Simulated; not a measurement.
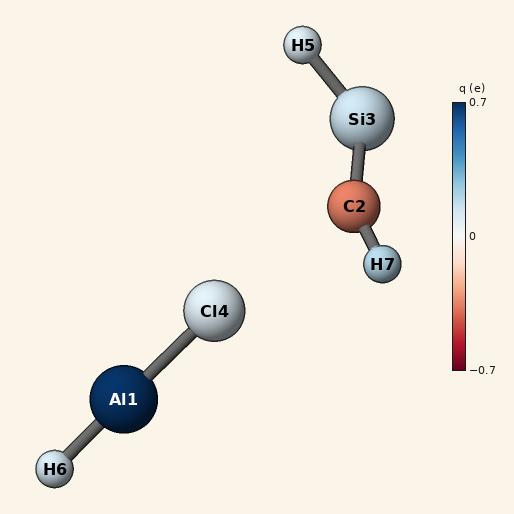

Atoms are coloured by their Mulliken charges. Charge +1, singlet. The geometry was computed by an optimisation with PBE0-D4/def2-TZVP. No frequency run is at hand to confirm it as a minimum. Level of theory: RKS PBE0-D4/def2-TZVP.

List the Mulliken charges.

| atom | value (e) |
| --- | --- |
| Al1 | 0.69 |
| C2 | −0.35 |
| Si3 | 0.15 |
| Cl4 | 0.10 |
| H5 | 0.10 |
| H6 | 0.12 |
| H7 | 0.20 |

Mulliken values depend strongly on the basis set and can even reverse the polarity of a bond.

The PBE0-D4/def2-TZVP run behind this (7 atoms in its input) took 62 s on 2 threads of Arm Neoverse V1. The host was shared, so the time is rough. The program was a development build.
